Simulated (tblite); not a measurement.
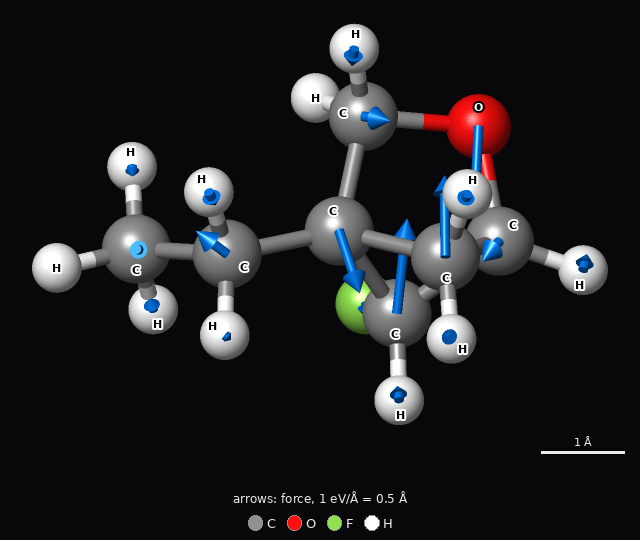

Starting geometry of C$_{7}$H$_{11}$FO with the computed forces as blue arrows. A ball-and-stick model, seen at a tilt.

These are results of GFN2-xTB geometry optimisation, gas phase in tblite 0.8.0, not measurements. 

Is this structure relaxed? If not, where do the atoms go?

It isn't relaxed: the largest force vector, on a C atom, is 2.32 eV/Å. The final displacements follow the starting forces only in part (cosine between the two patterns 0.52). An H atom moves most after the best rigid fit: 0.12 Å. By element the largest moves are H 0.12 Å, O 0.11 Å, F 0.09 Å, C 0.07 Å. Near-neighbour distances that change, for instance: C–O 1.459 → 1.413 Å, C–C 1.585 → 1.548 Å, C–H 1.113 → 1.093 Å, C–C 1.498 → 1.510 Å. Among the angles between lasting bonds that change: C–C–H 119.2° → 124.7°, O–C–H 115.3° → 110.9°, C–C–C 103.7° → 99.3°. After 35 geometry steps the energy has fallen by 8.50 kcal/mol.

The GFN2-xTB geometry optimisation behind this (20 atoms in its input) took 0.38 s of wall time on one thread of Arm Neoverse N1, with a peak memory of 0.18 GiB. The host was shared, so the time is rough.
